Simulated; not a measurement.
Single-point calculation, with input and output: MoI3 (part 1 of 2)

The run: single-point calculation of MoI3 (4 atoms in the cell). Method and program: DFT PBE+U, scalar-relativistic, plane waves, PAW, Ueff = 4.4 eV on Mo d, spin-polarised.

The structure was built on a prototype by a generator; it need not be a known phase. It belongs to a series of runs on one base structure; here: coarse mesh, to find the state of the open shells. Figures and captions count atoms from 1; the log counts them from 0 in places.

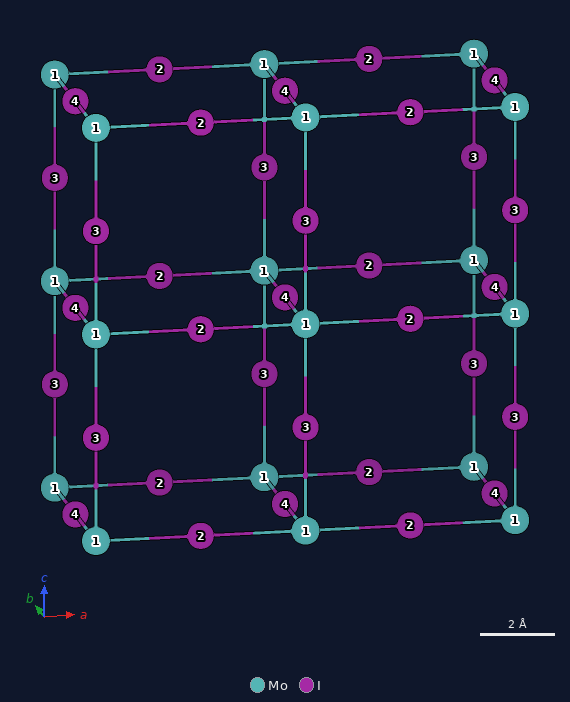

**Figure 1.** The structure (ball-and-stick view of the cell of the calculation, repeated 2 × 1 × 2, seen slightly off an axis; atoms are numbered from 1 in the order of the input). An atom can appear more than once, as a periodic image.

## Input file
```yaml
crystal:
  lattice:
    - [5.8150879674, 0.0, 0.0]
    - [0.0, 5.8150879674, 0.0]
    - [0.0, 0.0, 5.8150879674]
  atoms:
    - { symbol: Mo, position: [0.0, 0.0, 0.0], spin: 0.5 }
    - { symbol: I, position: [0.5, 0.0, 0.0] }
    - { symbol: I, position: [0.0, 0.0, 0.5] }
    - { symbol: I, position: [0.0, 0.5, 0.0] }
basis:
  ecutwfc: 420
  ecutrho_ratio: 4
kpoints:
  mp_grid: { grid: [3, 3, 3] }
hamiltonian:
  xc: pbe
  hubbard: { sites: [{ species: Mo, l: d, u_eff: 4.4 }] }
scf:
  occupations: { method: gaussian, width: 0.05 }
output:
  forces: true
  stress: true
  eigenvalues: true
  populations: true
  hubbard: { sites: [{ species: Mo, l: d }] }
magnetization:
  spin_polarized: true
```

Launch command:
```bash
dft run input.yaml --threads 2 --pin off --max-ram 2662MiB --backend cpu --events-out ev --progress --plain --runs-dir out
```

## What the program printed
```
Mo: projections on atomic orbitals take those of the free atom [Ar 3d10] 4s2 4p6 4d5 5s1, of charge +0.00 (hamiltonian.pseudopotentials.projection_atoms); the dataset's partial waves leave at most 6.0e-6 of an orbital's norm unspanned inside its sphere
I: projections on atomic orbitals take those of the free atom [Kr] 4d10 5s2 5p5, of charge +0.00 (hamiltonian.pseudopotentials.projection_atoms); the dataset's partial waves leave at most 9.4e-6 of an orbital's norm unspanned inside its sphere
Engine: dft, aarch64-unknown-linux-gnu
Pseudopotentials: kind: paw
Pseudopotential: Mo, paw, valence charge 14, recommended cutoff 420 eV (normal), Mo.paw
Pseudopotential: I, paw, valence charge 17, recommended cutoff 420 eV (normal), I.paw
Functional definition: PBE
  parameter kappa = 0.804
  parameter beta = 0.06672455060314922
  exchange = pbe_x(kappa = kappa, mu = beta*pi^2/3)
  correlation = pbe_c(beta = beta)
Crystal: 4 atoms, lattice volume = 196.639 Å³
Basis set: ecut = 420 eV, 3887 PW (Γ), exchange–correlation on 80×80×80 points (8 copies of the dense FFT grid, shifted against one another)
Bands: 40, of which v1, the nominal top of the filled ones, is band 33 counted from 1 (32 counted from 0)
Symmetry: 48 space group operations
Space group: Pm-3m (ITA 221), of the structure as read, at distance tolerance 5.8e-5 Å
Magnetic group: BNS 221.92 (UNI 1594), of the structure as read, at distance tolerance 5.8e-5 Å
k-points: 4 of 27
Non-local potential: Mo, projectors of the file, l = 0: 3, l = 1: 2, l = 2: 2, l = 3: 1
Non-local potential: I, projectors of the file, l = 0: 2, l = 1: 2, l = 2: 2, l = 3: 2
PAW form: soft (Blöchl's): semilocal exchange-correlation on the pseudo side does not see the compensation charge
PAW one-centre angular grid: Mo, 590 points (default); XC on 64 Gauss nodes
PAW one-centre angular grid: I, 590 points (default); XC on 64 Gauss nodes
Initial density: superposition of atomic densities (chi_scale 0.1, normalization cell, long waves kept (reshape's long-wave potential 0.01 eV rms))
Starting moments: Σ|m| = 0.5 μB on 1 of 4 sites
Initial wavefunctions: pseudopotential atomic-orbital guess
Functional: x = pbe(κ = 0.804, μ = 0.2195149727645171), c = pbe(β = 0.06672455060314922)
iter 1 solved again at ethr=1.48e-3 eV; its pass at ethr=3.10e-3 eV (dr2=9.63e-1 eV) is discarded
SCF iter   1: F=—  HF=-27488.124232 eV  |F-HF|=—  |Δ(HF+E_count)|=         —  Δρ=2.44e-2 (↑1.25e-2 ↓2.44e-2)  dr2=9.54e-1  dr2_m=5.43e-1  M=2.333 μB ∫|m|=2.340 μB  β_m=1.00  ethr=1.48e-3  ⟨swp⟩=1.5  Hψ=1766  notcnv=0
preconditioner: auto → none  [metal: Δε(μ)=0.052 eV  Ē_g=8.060 eV  σ=0.050 eV  W_gap=0.49  n_scr=32 (ndim 8)  ℏωp=13.8 eV  f_vac=0.287  D(μ)=7.37/eV (n_scr^D=56)  sad-step TF]
SCF iter   2: F=—  HF=-27489.040004 eV  |F-HF|=—  |Δ(HF+E_count)|=   9.16e-1  Δρ=1.49e-2 (↑8.66e-3 ↓1.49e-2)  dr2=3.66e-1  dr2_m=2.13e-1  M=3.000 μB ∫|m|=3.155 μB  β_m=1.00  ethr=1.47e-3  ⟨swp⟩=2.8  Hψ=485  notcnv=0
SCF iter   3: F=—  HF=-27489.842918 eV  |F-HF|=—  |Δ(HF+E_count)|=   8.03e-1  Δρ=1.12e-2 (↑1.12e-2 ↓3.81e-3)  dr2=3.38e-1  dr2_m=8.95e-2  M=3.340 μB ∫|m|=3.730 μB  β_m=1.00  ethr=5.62e-4  ⟨swp⟩=2.6  Hψ=555  notcnv=0  defer=10
SCF iter   4: F=—  HF=-27490.346769 eV  |F-HF|=—  |Δ(HF+E_count)|=   5.04e-1  Δρ=5.45e-3 (↑5.45e-3 ↓2.05e-3)  dr2=1.12e-1  dr2_m=1.28e-2  M=3.385 μB ∫|m|=3.939 μB  β_m=1.00  ethr=5.21e-4  ⟨swp⟩=2.6  Hψ=417  notcnv=0  defer=10
SCF iter   5: F=—  HF=-27490.879543 eV  |F-HF|=—  |Δ(HF+E_count)|=   5.33e-1  Δρ=1.45e-2 (↑1.45e-2 ↓4.55e-3)  dr2=1.65e0  dr2_m=6.06e-2  M=3.000 μB ∫|m|=3.612 μB  β_m=0.30  ethr=1.72e-4  ⟨swp⟩=3.6  Hψ=725  notcnv=0  defer=16
SCF iter   6: F=—  HF=-27490.843231 eV  |F-HF|=—  |Δ(HF+E_count)|=   3.63e-2  Δρ=4.86e-3 (↑4.86e-3 ↓2.59e-3)  dr2=1.94e-1  dr2_m=5.14e-3  M=3.197 μB ∫|m|=3.821 μB  β_m=0.30  ethr=1.72e-4  ⟨swp⟩=3.4  Hψ=573  notcnv=0  defer=16
SCF iter   7: F=—  HF=-27491.213971 eV  |F-HF|=—  |Δ(HF+E_count)|=   3.71e-1  Δρ=1.38e-2 (↑1.38e-2 ↓4.38e-3)  dr2=1.41e0  dr2_m=6.24e-2  M=3.715 μB ∫|m|=4.221 μB  β_m=1.00  ethr=1.72e-4  ⟨swp⟩=3.8  Hψ=685  notcnv=0  defer=16
SCF iter   8: F=—  HF=-27491.049950 eV  |F-HF|=—  |Δ(HF+E_count)|=   1.64e-1  Δρ=3.23e-3 (↑3.23e-3 ↓2.87e-3)  dr2=1.69e-1  dr2_m=2.52e-3  M=3.801 μB ∫|m|=4.251 μB  β_m=1.00  ethr=1.72e-4  ⟨swp⟩=3.8  Hψ=602  notcnv=0  defer=17
SCF iter   9: F=—  HF=-27491.105877 eV  |F-HF|=—  |Δ(HF+E_count)|=   5.59e-2  Δρ=3.63e-3 (↑3.63e-3 ↓2.62e-3)  dr2=1.75e-1  dr2_m=2.85e-3  M=3.978 μB ∫|m|=4.367 μB  β_m=1.00  ethr=1.72e-4  ⟨swp⟩=1.5  Hψ=326  notcnv=0  defer=17
SCF iter  10: F=—  HF=-27491.120352 eV  |F-HF|=—  |Δ(HF+E_count)|=   1.45e-2  Δρ=2.93e-3 (↑2.93e-3 ↓2.63e-3)  dr2=1.21e-1  dr2_m=3.61e-3  M=4.220 μB ∫|m|=4.538 μB  β_m=1.00  ethr=1.72e-4  ⟨swp⟩=1.6  Hψ=324  notcnv=0  defer=17
SCF iter  11: F=—  HF=-27491.109797 eV  |F-HF|=—  |Δ(HF+E_count)|=   1.06e-2  Δρ=1.47e-3 (↑1.38e-3 ↓1.47e-3)  dr2=8.16e-4  dr2_m=3.52e-3  M=4.457 μB ∫|m|=4.711 μB  β_m=0.30  ethr=1.72e-4  ⟨swp⟩=3.1  Hψ=457  notcnv=0  defer=17
SCF iter  12: F=—  HF=-27491.121735 eV  |F-HF|=—  |Δ(HF+E_count)|=   1.19e-2  Δρ=1.30e-3 (↑1.01e-3 ↓1.30e-3)  dr2=7.60e-3  dr2_m=1.88e-3  M=4.475 μB ∫|m|=4.735 μB  β_m=1.00  ethr=1.25e-6  ⟨swp⟩=2.5  Hψ=654  notcnv=0  defer=16
SCF iter  13: F=—  HF=-27491.128527 eV  |F-HF|=—  |Δ(HF+E_count)|=   6.79e-3  Δρ=1.05e-3 (↑1.05e-3 ↓3.89e-4)  dr2=7.82e-3  dr2_m=2.79e-4  M=4.481 μB ∫|m|=4.737 μB  β_m=0.30  ethr=1.25e-6  ⟨swp⟩=3.0  Hψ=684  notcnv=0  defer=16
SCF iter  14: F=—  HF=-27491.128571 eV  |F-HF|=—  |Δ(HF+E_count)|=   4.40e-5  Δρ=1.68e-4 (↑1.68e-4 ↓1.35e-4)  dr2=2.55e-4  dr2_m=1.74e-5  M=4.481 μB ∫|m|=4.743 μB  β_m=1.00  ethr=1.25e-6  ⟨swp⟩=2.9  Hψ=627  notcnv=0  defer=16
SCF iter  15: F=—  HF=-27491.129593 eV  |F-HF|=—  |Δ(HF+E_count)|=   1.02e-3  Δρ=7.54e-5 (↑5.63e-5 ↓7.54e-5)  dr2=6.74e-6  dr2_m=7.35e-6  M=4.481 μB ∫|m|=4.747 μB  β_m=1.00  ethr=3.92e-7  ⟨swp⟩=2.0  Hψ=405  notcnv=0  defer=16
SCF iter  16: F=—  HF=-27491.130143 eV  |F-HF|=—  |Δ(HF+E_count)|=   5.50e-4  Δρ=4.18e-5 (↑4.18e-5 ↓3.54e-5)  dr2=1.01e-6  dr2_m=2.39e-6  M=4.481 μB ∫|m|=4.749 μB  β_m=0.30  ethr=1.04e-8  ⟨swp⟩=2.6  Hψ=493  notcnv=0  defer=16
Mixer restart at iter 16: flushing history
spin-set hold released at iteration 16 (site moments' squared step at or under half its running peak, from the soft ceiling on): the magnetisation degrees of freedom join the quasi-Newton model from the next iteration; the mixer history was flushed
SCF iter  17: F=—  HF=-27491.130444 eV  |F-HF|=—  |Δ(HF+E_count)|=   3.01e-4  Δρ=4.92e-5 (↑4.92e-5 ↓4.39e-5)  dr2=1.03e-6  dr2_m=3.66e-6  M=4.481 μB ∫|m|=4.750 μB  β_m=0.65  ethr=1.55e-9  ⟨swp⟩=2.8  Hψ=538  notcnv=0  defer=16
SCF iter  18: F=—  HF=-27491.130808 eV  |F-HF|=—  |Δ(HF+E_count)|=   3.64e-4  Δρ=4.68e-5 (↑4.68e-5 ↓2.72e-5)  dr2=1.50e-6  dr2_m=2.44e-6  M=4.481 μB ∫|m|=4.753 μB  β_m=0.82  ethr=1.55e-9  ⟨swp⟩=3.4  Hψ=674  notcnv=0  defer=16
SCF iter  19: F=—  HF=-27491.130814 eV  |F-HF|=—  |Δ(HF+E_count)|=   6.38e-6  Δρ=2.55e-5 (↑2.55e-5 ↓1.84e-5)  dr2=7.80e-6  dr2_m=1.19e-7  M=4.481 μB ∫|m|=4.753 μB  β_m=0.63  ethr=1.55e-9  ⟨swp⟩=3.0  Hψ=624  notcnv=0  defer=16
SCF iter  20: F=—  HF=-27491.130812 eV  |F-HF|=—  |Δ(HF+E_count)|=   1.99e-6  Δρ=8.42e-6 (↑8.42e-6 ↓3.38e-6)  dr2=1.51e-7  dr2_m=5.73e-8  M=4.481 μB ∫|m|=4.754 μB  β_m=0.66  ethr=1.55e-9  ⟨swp⟩=2.9  Hψ=613  notcnv=0  defer=16
SCF iter  21: F=-27491.130813 eV  HF=-27491.130813 eV  |F-HF|=3.60e-9  |Δ(HF+E_count)|=   9.73e-8  Δρ=1.43e-6 (↑1.43e-6 ↓9.91e-7)  dr2=2.01e-9  dr2_m=2.43e-9  M=4.481 μB ∫|m|=4.754 μB  ethr=1.54e-10  ⟨swp⟩=11.0  Hψ=1374  notcnv=0
SCF 1 converged in 21 iterations: F = -27491.130813 eV  dr2 = 2.01e-9
  greatest PAW one-centre occupation: 0.999 electrons in one spin orbital (limit 2), on the I atom at site 2 (counted from 0), in its partial waves of l = 2
Symmetry: 16 space group operations
k-points: 6 of 27
Initial density: read from a saved state, or passed on in memory by an earlier SCF of this step, an earlier step, the calling program or the single point that the run made first
Starting moments: Σ|m| = 0.5 μB on 1 of 4 sites; this step starts from the density that it was given
SCF iter   1: F=—  HF=-27490.931537 eV  |F-HF|=—  |Δ(HF+E_count)|=         —  Δρ=1.56e-2 (↑1.56e-2 ↓3.35e-3)  dr2=7.55e-1  dr2_m=1.15e-1  M=3.815 μB ∫|m|=4.113 μB  ethr=1.54e-6  ⟨swp⟩=1.8  Hψ=3738  notcnv=0
preconditioner: auto → Resta (q_TF=auto, 2.269 Å⁻¹)  ε∞=3.3  [insulator: Δε(μ)=0.057 eV  Ē_g=9.149 eV  σ=0.050 eV  W_gap=0.56  n_scr=32 (ndim 8)  ℏωp=13.8 eV  f_vac=0.292  D(μ)=7.44/eV (n_scr^D=56)  ε∞_Penn≈3.3]
spin=Collinear: Resta preconditioning applied to the charge; magnetization (m = ρ↑ − ρ↓) channel mixes plain (no charge-response kernel on spin).
SCF iter   2: F=—  HF=-27491.123532 eV  |F-HF|=—  |Δ(HF+E_count)|=         —  Δρ=1.17e-2 (↑1.17e-2 ↓2.14e-3)  dr2=7.27e-1  dr2_m=5.42e-2  M=3.352 μB ∫|m|=4.355 μB  ethr=1.54e-6  ⟨swp⟩=1.6  Hψ=2953  notcnv=0
preconditioner: auto → none  [metal: Δε(μ)=0.047 eV  Ē_g=8.718 eV  σ=0.050 eV  W_gap=0.42  n_scr=32 (ndim 8)  ℏωp=13.8 eV  f_vac=0.292  D(μ)=9.84/eV (n_scr^D=80)]
SCF iter   3: F=—  HF=-27491.050222 eV  |F-HF|=—  |Δ(HF+E_count)|=   7.33e-2  Δρ=4.74e-4 (↑4.74e-4 ↓3.43e-4)  dr2=8.33e-4  dr2_m=6.35e-5  M=3.028 μB ∫|m|=4.164 μB  ethr=1.54e-6  ⟨swp⟩=1.7  Hψ=1669  notcnv=0
SCF iter   4: F=—  HF=-27491.123670 eV  |F-HF|=—  |Δ(HF+E_count)|=   7.34e-2  Δρ=1.38e-4 (↑1.38e-4 ↓1.19e-4)  dr2=1.10e-4  dr2_m=1.31e-5  M=3.000 μB ∫|m|=4.783 μB  ethr=1.28e-6  ⟨swp⟩=1.6  Hψ=1522  notcnv=0
SCF iter   5: F=—  HF=-27491.123699 eV  |F-HF|=—  |Δ(HF+E_count)|=   2.88e-5  Δρ=2.57e-5 (↑1.72e-5 ↓2.57e-5)  dr2=2.62e-6  dr2_m=3.33e-7  M=3.000 μB ∫|m|=4.785 μB  ethr=1.69e-7  ⟨swp⟩=1.1  Hψ=1224  notcnv=0
SCF iter   6: F=—  HF=-27491.123699 eV  |F-HF|=—  |Δ(HF+E_count)|=   4.44e-7  Δρ=4.37e-6 (↑4.37e-6 ↓3.24e-6)  dr2=6.13e-8  dr2_m=9.61e-9  M=3.000 μB ∫|m|=4.786 μB  ethr=1.54e-10  ⟨swp⟩=2.2  Hψ=1726  notcnv=0
SCF iter   7: F=-27491.123699 eV  HF=-27491.123699 eV  |F-HF|=1.93e-9  |Δ(HF+E_count)|=   7.33e-9  Δρ=5.48e-7 (↑5.48e-7 ↓4.80e-7)  dr2=2.29e-9  dr2_m=1.21e-10  M=3.000 μB ∫|m|=4.786 μB  ethr=9.43e-11  ⟨swp⟩=1.0  Hψ=1318  notcnv=0
SCF iter   8: F=-27491.123699 eV  HF=-27491.123699 eV  |F-HF|=1.91e-9  |Δ(HF+E_count)|=  2.91e-11  Δρ=5.45e-7 (↑5.45e-7 ↓4.75e-7)  dr2=2.26e-9  dr2_m=1.23e-10  M=3.000 μB ∫|m|=4.786 μB  ethr=3.52e-12  ⟨swp⟩=1.8  Hψ=1588  notcnv=0
SCF 2 converged in 8 iterations: F = -27491.123699 eV  dr2 = 2.26e-9
  greatest PAW one-centre occupation: 0.999 electrons in one spin orbital (limit 2), on the I atom at site 3 (counted from 0), in its partial waves of l = 2
```

Cost: the PBE+U single point behind this (4 atoms in its input) needed 78 s on 2 threads of Arm Neoverse V2, with a peak memory of 0.6 GiB. The host was shared, and the program was a development build.
